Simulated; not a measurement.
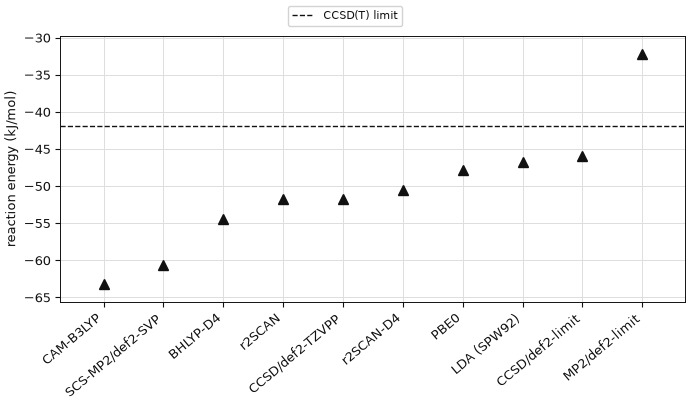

Electronic reaction energy of C₂H₆BClS (CCB(S)Cl) + HF (F) → C₂H₆BFS (CCB(F)S) + HCl (Cl) (SMILES in brackets) at several levels (functionals in def2-TZVPP unless a basis is named), isolated molecules at PBE0-D4 triple-zeta geometries, minima by their frequencies, no zero-point or thermal terms. The line is frozen-core CCSD(T) at the basis limit (MP2 extrapolated from triple and quadruple zeta, plus CCSD(T) less MP2 in a smaller set). No dispersion term is added to CAM-B3LYP, r2SCAN and PBE0. The distance of SCS-MP2/def2-SVP and CCSD/def2-TZVPP to the limit includes basis error. The limit lies 5.8 kJ/mol from CCSD(T)/def2-TZVPP, so the line itself is uncertain by a part of that.

**Which level comes closest to the line (CCSD(T) limit), and which misses most?**

Closest CCSD/def2-limit (−46.0 kJ/mol), against −42.0 kJ/mol; farthest CAM-B3LYP (−63.2 kJ/mol).

**What do zero-point energy and temperature add?**

Zero-point change −3.2 kJ/mol; at 298.15 K and 1 bar the CCSD(T) limit plus thermal terms gives an enthalpy of reaction of −45.9 and a free energy of −45.8 kJ/mol (harmonic PBE0-D4 modes, ideal gas).

Known limits of this run: one conformer of each flexible molecule.
